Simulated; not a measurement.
# CO on Li(100): change of the work function

How does CO on the bridge site change the work function of Li(100) as the layer fills?

Calculated with an electronic-structure code; plane-wave DFT, r2SCAN, built-in PAW, in the first sound run; inputs show where later runs differ.

## 1. The structure

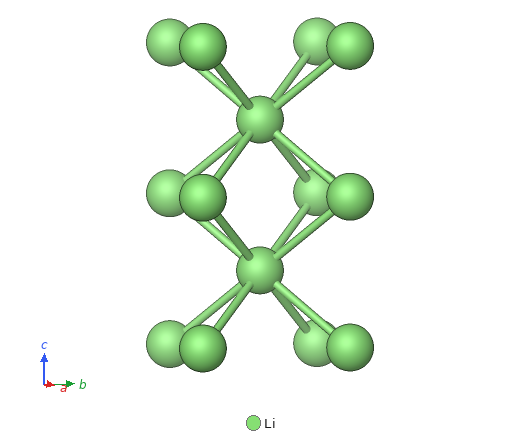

The cell as given, from the side, with the c axis up (lithium green). Some periodic images of atoms are drawn too.

The cell holds 5 atoms: 5 Li. Its edges and angles: a = 3.490 Å, b = 3.490 Å, c = 24.980 Å, α = 90.0°, β = 90.0°, γ = 90.0°. Vacuum lies along c.

## 2. The clean slab

The bare slab comes first, as the zero from which every change is counted. The two lowest layers are held at bulk places and the upper ones relax. The dipole correction removes the false field that a one-sided slab makes across the periodic vacuum, so each face gets a flat vacuum level of its own.

input.yaml

```yaml
crystal:
  lattice:
    - [3.49, 0.0, 0.0]
    - [0.0, 3.49, 0.0]
    - [0.0, 0.0, 24.98]
  atoms:
    - { symbol: Li, position: [0.0, 0.0, 0.3602882306] }
    - { symbol: Li, position: [0.5, 0.5, 0.4301441153] }
    - { symbol: Li, position: [0.0, 0.0, 0.5] }
    - { symbol: Li, position: [0.5, 0.5, 0.5698558847] }
    - { symbol: Li, position: [0.0, 0.0, 0.6397117694] }
kpoints:
  mp_grid: { grid: [9, 9, 1] }
hamiltonian:
  xc: r2scan
scf:
  occupations: { method: fermi_dirac, width: 0.1 }
  convergence: { dr2_threshold: 1.0e-08 }
efield:
  axis: 3
  dipole_correction: true
  ramp_position: 0.97
  ramp_width: 0.06
relax:
  f_tol: 0.02
  max_steps: 60
  constraints: [{ sites: [0, 1] }]
output:
  write_potential: true
  write_density: true
  volumetric_format: npy
```

The run is started by

```sh
dft run input.yaml --threads 4 --pin off --max-ram 12288MiB --backend cpu --events-out ev --progress --plain --runs-dir out
```

Numbers of over 12 decimals in the logs are rounded to 6 here.

What it wrote:

```text
Engine: dft, aarch64-unknown-linux-gnu
Pseudopotentials: kind: paw
Pseudopotential: Li, paw, valence charge 3, recommended cutoff 500 eV (meta_gga), Li.paw
Functional definition: r2SCAN
  parameter k0 = 0.174
  parameter k1 = 0.065
  parameter a1 = 4.9479
  exchange = r2scan_x(k0 = k0, k1 = k1, a1 = a1)
  correlation = r2scan_c
Crystal: 5 atoms, lattice volume = 304.259 Å³
Basis set: ecut = 500 eV, 7739 PW (Γ), exchange–correlation on 108×108×768 points (64 copies of the dense FFT grid, shifted against one another)
Bands: 13, of which v1, the nominal top of the filled ones, is band 8 counted from 1 (7 counted from 0)
Symmetry: 8 space group operations
k-points: 15 of 81
Non-local potential: Li, projectors of the file, l = 0: 3, l = 1: 2, l = 2: 1
PAW form: soft (Blöchl's): semilocal exchange-correlation on the pseudo side does not see the compensation charge
PAW one-centre angular grid: Li, 302 points (default); XC on 327 of its mesh's 2665 points in the sphere
Initial density: superposition of atomic densities (neutral atoms: chi_scale 0, normalization atom), corrected by the library's trained network
Initial wavefunctions: pseudopotential atomic-orbital guess
Functional: x = r2scan, c = r2scan; τ floored in thin density (d = 2e-4 eV/Å³)
SCF iter   1: F=—  HF=-1024.995354 eV  |F-HF|=—  |Δ(HF+E_count)|=         —  Δρ=1.41e-3  dr2=3.95e-3  dr2_τ=1.23e-3  ethr=1.77e-3  p=0.000 e·Å  D=1.66e-14 V/Å  ΔV_dip=-0.00 eV  dr2_dipole=3.12e-9  V_vac-E_F(+/−)=2.82/2.82 eV  ⟨swp⟩=7.0  Hψ=1336  notcnv=0
efield: sawtooth ramp at fractional position 0.9700 (set: `efield.ramp_position`, or a place that a band, a saddle search or an elastic batch's reference lends), width 0.0600; the density the first Hamiltonian is built on has a dipole p = 0.000 e·Å; the dipole correction subtracts the counter field D = 1.66e-14 V/Å, which shifts the + side's vacuum level by -0.00 eV against the − side's; the planar-averaged density in the ramp window peaks in size at 9.0e-6 e/Å³
preconditioner: auto → LDOS  [metal: Δε(μ)=0.131 eV  Ē_g=3.638 eV  σ=0.100 eV  W_gap=0.31  n_scr=12 (ndim 8)  ℏωp=4.8 eV  f_vac=0.530  D(μ)=2.03/eV (n_scr^D=8)  β→1.0]
SCF iter   2: F=—  HF=-1025.000116 eV  |F-HF|=—  |Δ(HF+E_count)|=   4.76e-3  Δρ=2.36e-4  dr2=3.26e-4  dr2_τ=3.93e-6  ethr=2.63e-5  p=0.000 e·Å  D=4.47e-6 V/Å  ΔV_dip=-0.00 eV  dr2_dipole=1.98e-10  V_vac-E_F(+/−)=2.90/2.90 eV  ⟨swp⟩=2.0  Hψ=510  notcnv=0
SCF iter   3: F=—  HF=-1025.000320 eV  |F-HF|=—  |Δ(HF+E_count)|=   2.04e-4  Δρ=7.72e-5  dr2=6.32e-5  dr2_τ=7.54e-8  ethr=2.17e-6  p=0.000 e·Å  D=9.68e-7 V/Å  ΔV_dip=-0.00 eV  dr2_dipole=3.17e-9  V_vac-E_F(+/−)=2.92/2.92 eV  ⟨swp⟩=2.9  Hψ=349  notcnv=0
SCF iter   4: F=—  HF=-1025.000383 eV  |F-HF|=—  |Δ(HF+E_count)|=   6.30e-5  Δρ=1.51e-5  dr2=3.59e-6  dr2_τ=1.16e-8  ethr=4.21e-7  p=-0.000 e·Å  D=-2.62e-7 V/Å  ΔV_dip=0.00 eV  dr2_dipole=2.56e-9  V_vac-E_F(+/−)=2.93/2.93 eV  ⟨swp⟩=1.9  Hψ=241  notcnv=0
SCF iter   5: F=—  HF=-1025.000375 eV  |F-HF|=—  |Δ(HF+E_count)|=   8.12e-6  Δρ=3.50e-6  dr2=1.86e-7  dr2_τ=2.20e-10  ethr=2.40e-8  p=0.000 e·Å  D=5.83e-7 V/Å  ΔV_dip=-0.00 eV  dr2_dipole=1.09e-9  V_vac-E_F(+/−)=2.94/2.94 eV  ⟨swp⟩=2.0  Hψ=245  notcnv=0
SCF iter   6: F=—  HF=-1025.000375 eV  |F-HF|=—  |Δ(HF+E_count)|=   1.35e-7  Δρ=7.58e-7  dr2=1.22e-8  dr2_τ=1.61e-11  ethr=1.24e-9  p=-0.000 e·Å  D=-1.77e-7 V/Å  ΔV_dip=0.00 eV  dr2_dipole=2.01e-10  V_vac-E_F(+/−)=2.94/2.94 eV  ⟨swp⟩=1.9  Hψ=242  notcnv=0
SCF iter   7: F=-1025.000375 eV  HF=-1025.000375 eV  |F-HF|=9.19e-10  |Δ(HF+E_count)|=   6.73e-9  Δρ=2.55e-7  dr2=4.93e-10  dr2_τ=1.62e-12  ethr=6.67e-11  p=0.000 e·Å  D=9.30e-8 V/Å  ΔV_dip=-0.00 eV  dr2_dipole=3.79e-11  V_vac-E_F(+/−)=2.94/2.94 eV  ⟨swp⟩=7.0  Hψ=843  notcnv=0
SCF 1 converged in 7 iterations: F = -1025.000375 eV  dr2 = 4.93e-10
  greatest PAW one-centre occupation: 0.999 electrons in one spin orbital (limit 2), on the Li atom at site 2 (counted from 0), in its partial waves of l = 0
relax step   1: F+E_penalty+E_count = -1025.00037487 eV  Δ(F+E_penalty+E_count) = +0.000e0 eV  max|allowed force component| = 1.027e-1 eV/Å  Δτ_max = 0.0000 Å  (7 SCF iters, accepted)
Initial density: handed on by an earlier stage of this run
Initial wavefunctions: those handed on with the density
iter 1 solved again at ethr=6.06e-4 eV; its pass at ethr=3.10e-3 eV (dr2=9.09e-2 eV) is discarded
SCF iter   1: F=—  HF=-1024.980435 eV  |F-HF|=—  |Δ(HF+E_count)|=         —  Δρ=9.81e-4  dr2=9.26e-2  dr2_τ=6.76e-3  ethr=6.06e-4  p=0.000 e·Å  D=6.65e-7 V/Å  ΔV_dip=-0.00 eV  dr2_dipole=2.34e-2  V_vac-E_F(+/−)=2.95/2.95 eV  ⟨swp⟩=1.0  Hψ=1013  notcnv=0
efield: sawtooth ramp at fractional position 0.9700 (set: `efield.ramp_position`, or a place that a band, a saddle search or an elastic batch's reference lends), width 0.0600; the density the first Hamiltonian is built on has a dipole p = 0.000 e·Å; the dipole correction subtracts the counter field D = 6.65e-7 V/Å, which shifts the + side's vacuum level by -0.00 eV against the − side's; the planar-averaged density in the ramp window peaks in size at 1.8e-6 e/Å³
preconditioner: auto → LDOS  [metal: Δε(μ)=0.078 eV  Ē_g=3.674 eV  σ=0.100 eV  W_gap=0.19  n_scr=12 (ndim 8)  ℏωp=4.8 eV  f_vac=0.532  D(μ)=1.97/eV (n_scr^D=8)  β→1.0]
SCF iter   2: F=—  HF=-1025.005718 eV  |F-HF|=—  |Δ(HF+E_count)|=   2.53e-2  Δρ=3.46e-4  dr2=5.46e-3  dr2_τ=2.26e-5  ethr=6.06e-4  p=0.004 e·Å  D=2.40e-3 V/Å  ΔV_dip=-0.06 eV  dr2_dipole=2.39e-3  V_vac-E_F(+/−)=2.88/2.94 eV  ⟨swp⟩=2.3  Hψ=261  notcnv=0
SCF iter   3: F=—  HF=-1025.005618 eV  |F-HF|=—  |Δ(HF+E_count)|=   1.00e-4  Δρ=7.87e-5  dr2=5.07e-5  dr2_τ=4.11e-7  ethr=3.64e-5  p=0.002 e·Å  D=1.20e-3 V/Å  ΔV_dip=-0.03 eV  dr2_dipole=2.63e-6  V_vac-E_F(+/−)=2.91/2.93 eV  ⟨swp⟩=1.5  Hψ=211  notcnv=0
SCF iter   4: F=—  HF=-1025.005630 eV  |F-HF|=—  |Δ(HF+E_count)|=   1.19e-5  Δρ=1.94e-5  dr2=3.22e-6  dr2_τ=6.64e-9  ethr=3.38e-7  p=0.002 e·Å  D=9.29e-4 V/Å  ΔV_dip=-0.02 eV  dr2_dipole=1.12e-8  V_vac-E_F(+/−)=2.91/2.94 eV  ⟨swp⟩=2.0  Hψ=245  notcnv=0
SCF iter   5: F=—  HF=-1025.005619 eV  |F-HF|=—  |Δ(HF+E_count)|=   1.08e-5  Δρ=3.94e-6  dr2=2.66e-7  dr2_τ=3.76e-10  ethr=2.15e-8  p=0.001 e·Å  D=7.54e-4 V/Å  ΔV_dip=-0.02 eV  dr2_dipole=1.28e-7  V_vac-E_F(+/−)=2.92/2.93 eV  ⟨swp⟩=1.9  Hψ=223  notcnv=0
SCF iter   6: F=—  HF=-1025.005619 eV  |F-HF|=—  |Δ(HF+E_count)|=   1.67e-7  Δρ=1.04e-6  dr2=1.79e-8  dr2_τ=2.06e-11  ethr=1.77e-9  p=0.001 e·Å  D=6.59e-4 V/Å  ΔV_dip=-0.02 eV  dr2_dipole=1.13e-9  V_vac-E_F(+/−)=2.92/2.93 eV  ⟨swp⟩=2.0  Hψ=234  notcnv=0
SCF iter   7: F=-1025.005619 eV  HF=-1025.005619 eV  |F-HF|=1.97e-10  |Δ(HF+E_count)|=   1.65e-8  Δρ=2.74e-7  dr2=1.15e-9  dr2_τ=2.49e-12  ethr=6.67e-11  p=0.001 e·Å  D=6.28e-4 V/Å  ΔV_dip=-0.02 eV  dr2_dipole=6.32e-10  V_vac-E_F(+/−)=2.92/2.93 eV  ⟨swp⟩=6.9  Hψ=856  notcnv=0
SCF 2 converged in 7 iterations: F = -1025.005619 eV  dr2 = 1.15e-9
relax step   2: F+E_penalty+E_count = -1025.00561926 eV  Δ(F+E_penalty+E_count) = -5.244e-3 eV  max|allowed force component| = 2.525e-2 eV/Å  Δτ_max = 0.1107 Å  (7 SCF iters, accepted)
SCF iter   1: F=—  HF=-1024.996274 eV  |F-HF|=—  |Δ(HF+E_count)|=         —  Δρ=3.97e-4  dr2=1.61e-2  dr2_τ=1.57e-3  ethr=1.41e-3  p=0.001 e·Å  D=6.28e-4 V/Å  ΔV_dip=-0.02 eV  dr2_dipole=4.64e-3  V_vac-E_F(+/−)=2.93/2.94 eV  ⟨swp⟩=2.1  Hψ=551  notcnv=0
efield: sawtooth ramp at fractional position 0.9700 (set: `efield.ramp_position`, or a place that a band, a saddle search or an elastic batch's reference lends), width 0.0600; the density the first Hamiltonian is built on has a dipole p = 0.001 e·Å; the dipole correction subtracts the counter field D = 6.28e-4 V/Å, which shifts the + side's vacuum level by -0.02 eV against the − side's; the planar-averaged density in the ramp window peaks in size at 1.9e-6 e/Å³
preconditioner: auto → LDOS  [metal: Δε(μ)=0.068 eV  Ē_g=3.684 eV  σ=0.100 eV  W_gap=0.17  n_scr=12 (ndim 8)  ℏωp=4.8 eV  f_vac=0.532  D(μ)=1.98/eV (n_scr^D=8)  β→1.0]
SCF iter   2: F=—  HF=-1025.006305 eV  |F-HF|=—  |Δ(HF+E_count)|=   1.00e-2  Δρ=1.62e-4  dr2=2.00e-3  dr2_τ=4.69e-6  ethr=1.07e-4  p=0.002 e·Å  D=1.48e-3 V/Å  ΔV_dip=-0.04 eV  dr2_dipole=9.21e-4  V_vac-E_F(+/−)=2.90/2.93 eV  ⟨swp⟩=2.0  Hψ=367  notcnv=0
SCF iter   3: F=—  HF=-1025.006231 eV  |F-HF|=—  |Δ(HF+E_count)|=   7.35e-5  Δρ=3.52e-5  dr2=1.11e-5  dr2_τ=1.73e-7  ethr=1.33e-5  p=0.001 e·Å  D=8.32e-4 V/Å  ΔV_dip=-0.02 eV  dr2_dipole=1.12e-6  V_vac-E_F(+/−)=2.91/2.93 eV  ⟨swp⟩=1.0  Hψ=195  notcnv=0
SCF iter   4: F=—  HF=-1025.006235 eV  |F-HF|=—  |Δ(HF+E_count)|=   3.57e-6  Δρ=8.66e-6  dr2=2.46e-6  dr2_τ=2.62e-9  ethr=7.39e-8  p=0.001 e·Å  D=6.09e-4 V/Å  ΔV_dip=-0.02 eV  dr2_dipole=5.25e-7  V_vac-E_F(+/−)=2.91/2.93 eV  ⟨swp⟩=2.0  Hψ=242  notcnv=0
SCF iter   5: F=—  HF=-1025.006225 eV  |F-HF|=—  |Δ(HF+E_count)|=   9.54e-6  Δρ=1.83e-6  dr2=1.69e-7  dr2_τ=1.73e-10  ethr=1.64e-8  p=0.001 e·Å  D=5.31e-4 V/Å  ΔV_dip=-0.01 eV  dr2_dipole=1.25e-7  V_vac-E_F(+/−)=2.91/2.93 eV  ⟨swp⟩=1.5  Hψ=205  notcnv=0
SCF iter   6: F=-1025.006225 eV  HF=-1025.006225 eV  |F-HF|=3.41e-9  |Δ(HF+E_count)|=   2.77e-8  Δρ=7.78e-7  dr2=8.48e-9  dr2_τ=1.36e-11  ethr=6.67e-11  p=0.001 e·Å  D=4.83e-4 V/Å  ΔV_dip=-0.01 eV  dr2_dipole=2.54e-9  V_vac-E_F(+/−)=2.91/2.93 eV  ⟨swp⟩=6.2  Hψ=926  notcnv=0
SCF 3 converged in 6 iterations: F = -1025.006225 eV  dr2 = 8.48e-9
relax step   3: F+E_penalty+E_count = -1025.00622527 eV  Δ(F+E_penalty+E_count) = -6.060e-4 eV  max|allowed force component| = 7.040e-3 eV/Å  Δτ_max = 0.0351 Å  (6 SCF iters, accepted)
NSCF: frozen V_eff on 15 k-points
the band table was solved once a step of the walk had ended and its energy, with any forces and stress, was formed, with the checks that follow a solve (1709 applications of the Hamiltonian). They found nothing against the state; the energy, forces and stress were not computed again (output.eigenvalues in the input reference)
iter 1 solved again at ethr=5.62e-11 eV; its pass at ethr=3.10e-3 eV (dr2=8.43e-9 eV) is discarded
SCF iter   1: F=—  HF=-1025.006225 eV  |F-HF|=—  |Δ(HF+E_count)|=         —  Δρ=7.78e-7  dr2=8.48e-9  dr2_τ=1.36e-11  ethr=5.62e-11  p=0.001 e·Å  D=4.83e-4 V/Å  ΔV_dip=-0.01 eV  dr2_dipole=2.54e-9  V_vac-E_F(+/−)=2.91/2.93 eV  ⟨swp⟩=1.0  Hψ=1152  notcnv=0
efield: sawtooth ramp at fractional position 0.9700 (kept from the solve that this one continues, or follows in the run), width 0.0600; the density the first Hamiltonian is built on has a dipole p = 0.001 e·Å; the dipole correction subtracts the counter field D = 4.83e-4 V/Å, which shifts the + side's vacuum level by -0.01 eV against the − side's; the planar-averaged density in the ramp window peaks in size at 1.9e-6 e/Å³
preconditioner: auto → LDOS  [metal: Δε(μ)=0.093 eV  Ē_g=3.678 eV  σ=0.100 eV  W_gap=0.22  n_scr=12 (ndim 8)  ℏωp=4.8 eV  f_vac=0.532  D(μ)=1.99/eV (n_scr^D=8)  β→1.0]
SCF iter   2: F=-1025.006225 eV  HF=-1025.006225 eV  |F-HF|=1.05e-9  |Δ(HF+E_count)|=   6.04e-9  Δρ=3.10e-7  dr2=2.28e-9  dr2_τ=8.54e-13  ethr=5.62e-11  p=0.001 e·Å  D=4.71e-4 V/Å  ΔV_dip=-0.01 eV  dr2_dipole=8.14e-11  V_vac-E_F(+/−)=2.92/2.93 eV  ⟨swp⟩=6.8  Hψ=872  notcnv=0
SCF 4 converged in 2 iterations: F = -1025.006225 eV  dr2 = 2.28e-9
NSCF: frozen V_eff on 15 k-points
the band table was solved once a step of the walk had ended and its energy, with any forces and stress, was formed, with the checks that follow a solve (1603 applications of the Hamiltonian). They found nothing against the state; the energy, forces and stress were not computed again (output.eigenvalues in the input reference)
WARN: The output density's exchange-correlation potential varies sharply where the density is thin. Do not read a vacuum level from v_tot or v_xc, or from such a field of the output density. On a cell that repeats whose density bears no net charge and no dipole along the vacuum's axis use v_es (v_loc + v_h of the components); under efield.dipole_correction with no amplitude use v_es + v_field, which holds any externa [...]
SCF converged after 2 iterations
Free energy (F): -1025.006225 eV
Harris-Foulkes:  -1025.006225 eV  (|F-HF|=1.05e-9)
Internal energy: -1024.936420 eV  (E = F + TS)
E sigma→0 (E₀):  -1024.971323 eV
Entropy (-TS):   -0.069805 eV (-13.961 meV/atom)
Fermi energy:    -1.468189 eV
Dipole field:    D = 0.000461 V/Å  (p = 0.000775 e·Å, saw-weighted, corrected)
Work function:   Φ+ = 2.9152 eV   Φ− = 2.9267 eV
Levels:          The Fermi level and band energies are counted from a zero that moves with the ramp; work functions are not
--- Per-component energies (eV) ---
  E_band       = -513.619479
  E_kinetic    = 104.224743
  E_local      = -3693.175356  (includes V_loc(G=0)·N_el)
  E_nonlocal   = -166.753744
  E_hartree    = 1691.935906
  E_xc         = -46.830290
  E_vxc        = -66.816205  (∫ρ·V_xc dr)
  E_paw        = -109.054881  (= ΣΔE_a)
  E_vpaw       = -79.130446  (= ΣTr[D̂ρ^β])
  E_aug_tail   = -0.000500  (compensation charges beyond the density's cutoff)
  E_vtau       = 4.158435  (kinetic-family band-sum trace: ∫τ·v_τ [+ j·A + Jᵃ·Aᵃ] dr)
  E_efield     = 0.000000  (sawtooth field / dipole correction)
  E_vefield    = 0.000388  (∫n·V_field dr)
  E_ewald      = 1194.717702
  E_smearing   = -0.069805  (= −TS)
  E_closure    = 0.000000  (closes the sum)
  Σ components = -1025.006225   (vs F -1025.006225, Δ=0.00e0)
--- Forces (eV/Å), atoms counted from 1 ---
  atom   1  Li    -0.00000000     0.00000000    -0.04714977
  atom   2  Li    -0.00000000     0.00000000     0.05288311
  atom   3  Li     0.00000000     0.00000000    -0.00235449
  atom   4  Li     0.00000000     0.00000000     0.00364857
  atom   5  Li     0.00000000     0.00000000    -0.00703277
  max |Σ_I F_I| component: 5.35e-6 eV/Å
--- Band table (eV; the first three rows and the last of 15) ---
  k-point 0: bands = [... 4 lower, -49.5585, -5.0842, -4.2486, -2.9490, -1.5447, -0.2044, 1.2553, 1.4591, ... 1 higher]
  k-point 1: bands = [... 4 lower, -49.5589, -4.9579, -4.1207, -2.8197, -1.4107, -0.0695, 1.3813, 1.6043, ... 1 higher]
  k-point 2: bands = [... 4 lower, -49.5601, -4.5781, -3.7382, -2.4401, -1.0378, 0.2434, 1.4085, 1.6132, ... 1 higher]
  k-point 14: bands = [... 4 lower, -49.5625, -1.3012, -0.8238, -0.2998, 0.2781, 1.1079, 1.8953, 1.9432, ... 1 higher]
--- Relaxed structure (3 steps of the walk, 3 accepted, 0 SCFs on fresh bases) ---
  F+E_penalty+E_count = -1025.00622527 eV   max|allowed force component| = 7.040e-3 eV/Å
  atoms:
    - { symbol: Li, position: [0.0, 0.0, 0.360288] }
    - { symbol: Li, position: [0.5, 0.5, 0.4301441153] }
    - { symbol: Li, position: [0, 0.0, 0.497013] }
    - { symbol: Li, position: [0.5, 0.5, 0.564167] }
    - { symbol: Li, position: [0, 0.0, 0.637161] }
```

Run time: 16 s. Hardware: 4 threads of Arm Neoverse V1, shared host; peak memory 0.59 GiB.

Relaxation path:

| step | energy less that of the first step (eV) | largest force component (eV/Å) |
| --- | --- | --- |
| 1 | 0.0000 | 0.1027 |
| 2 | -0.0052 | 0.0252 |
| 3 | -0.0059 | 0.0070 |

Forces are held to the 8 operations that the run works with; a distortion that breaks them can't arise in this run.

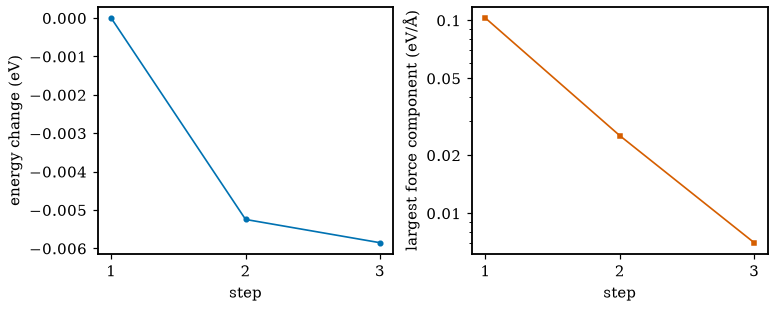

Energy and largest force along the relaxation.

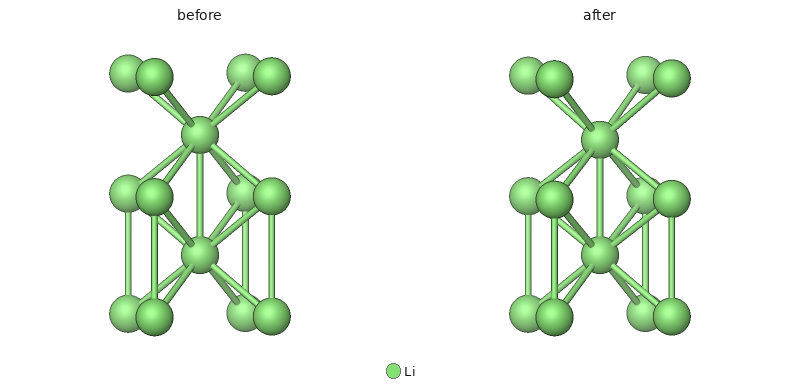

Before and after, at one scale.

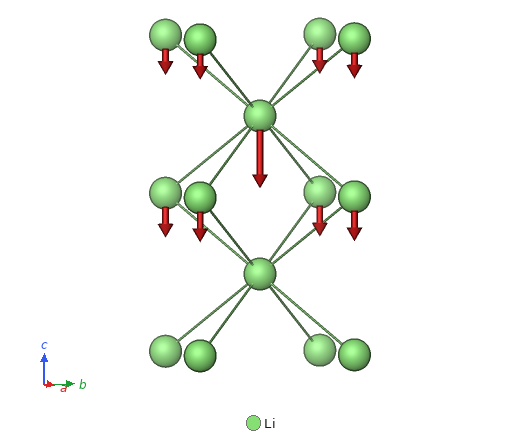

Displacements in the relaxation, exaggerated; the longest in the cell stands for 0.14 Å. Some periodic images of atoms are drawn too.

The atoms that moved most (Å):

| atom | dx | dy | dz | length |
| --- | --- | --- | --- | --- |
| Li4 | 0.000 | 0.000 | -0.142 | 0.142 |
| Li3 | 0.000 | 0.000 | -0.075 | 0.075 |
| Li5 | 0.000 | 0.000 | -0.064 | 0.064 |

This step gave:

```yaml
energy_at_zero_smearing: -1024.9713 eV
work_function_upper_face: 2.915 eV
dipole_along_the_normal: 7.75e-4 e·Å
```

Running mean over 1.745 Å of the planar mean; the ramp of the sawtooth is left out. The electron's electrostatic potential energy less the Fermi level by z:

| z (Å) | electron's electrostatic potential energy less the Fermi level (eV) |
| --- | --- |
| 3 | 2.93 |
| 4 | 2.93 |
| 5 | 2.92 |
| 6 | 2.87 |
| 7 | 2.55 |
| 8 | 0.937 |
| 9 | -0.858 |
| 10 | -0.750 |
| 11 | -0.723 |
| 12 | -0.763 |
| 13 | -0.795 |
| 14 | -0.668 |
| 15 | -0.562 |
| 16 | -0.811 |
| 17 | 1.14 |
| 18 | 2.58 |
| 19 | 2.86 |
| 20 | 2.91 |
| 21 | 2.91 |

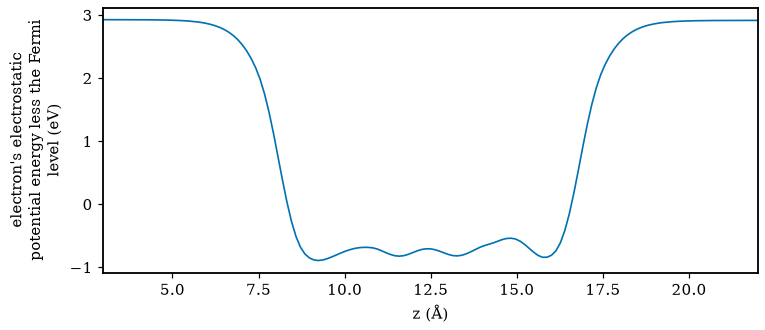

Electron's electrostatic potential energy less the Fermi level, plotted against z.

The relaxation took 3 steps and lowered the energy by 0.0059 eV; the largest force on the free atoms ends at 0.0070 eV/Å.

The work function of the upper face is 2.92 eV.

(Continued in part 2 of 6.)

[Logs are printed without paths, hosts, clocks, repeated set-up lines and the standing remarks that a program may print on its own settings, such as how far it seeks lower states.]

[Hosts, paths, dates, database ids (printed as entryN), source tags and the programs' standing remarks are cut or masked in the printed files.]

[Maps of the electrostatic potential energy from the program leave out the sawtooth potential of an applied field or a dipole correction, so their vacuum need not be flat; planar profiles and work functions include it.]
